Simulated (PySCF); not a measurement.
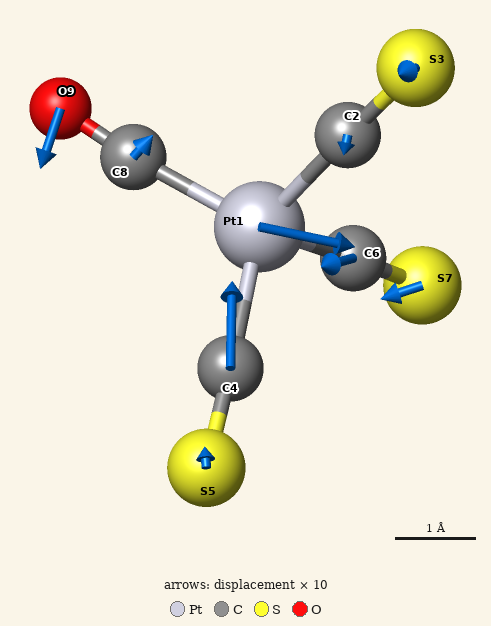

A relaxation of PtC$_{4}$S$_{3}$O. The starting structure is drawn; blue arrows show the displacements, magnified 10 times. The two geometries are superimposed by the best rigid fit.

Style: ball-and-stick. Shown from a free direction.

The start comes from GFN2-xTB. Its atoms were then displaced at random by about 0.03 Å.

Method: PBE0-D3(BJ)/def2-SVP geometry optimisation, gas phase (PySCF 2.14.0, density-fitted response routines). 

> What did the optimiser do to the structure, and how much energy did it gain?

After 12 geometry steps the energy has fallen by 0.700 eV. The largest moves after the best rigid fit, 0.13 Å, are those of Pt1 and C4. By element the largest moves are C 0.13 Å, Pt 0.13 Å, O 0.08 Å, S 0.06 Å. Among the contacts that change: Pt1–C6 2.109 → 1.934 Å, Pt1–C4 2.039 → 1.933 Å, C4–S5 1.444 → 1.545 Å, Pt1–C8 1.910 → 2.001 Å. Bond angles that change, for instance: C2–Pt1–C6 105.6° → 111.3°, C4–Pt1–C8 113.2° → 108.2°, Pt1–C8–O9 174.7° → 178.7°.

The PBE0-D3(BJ)/def2-SVP geometry optimisation behind this (9 atoms in its input) took 11 min on one thread of Intel Xeon at 2.5 GHz, with a peak memory of 0.63 GiB. The host was shared with other jobs, which can slow a run.
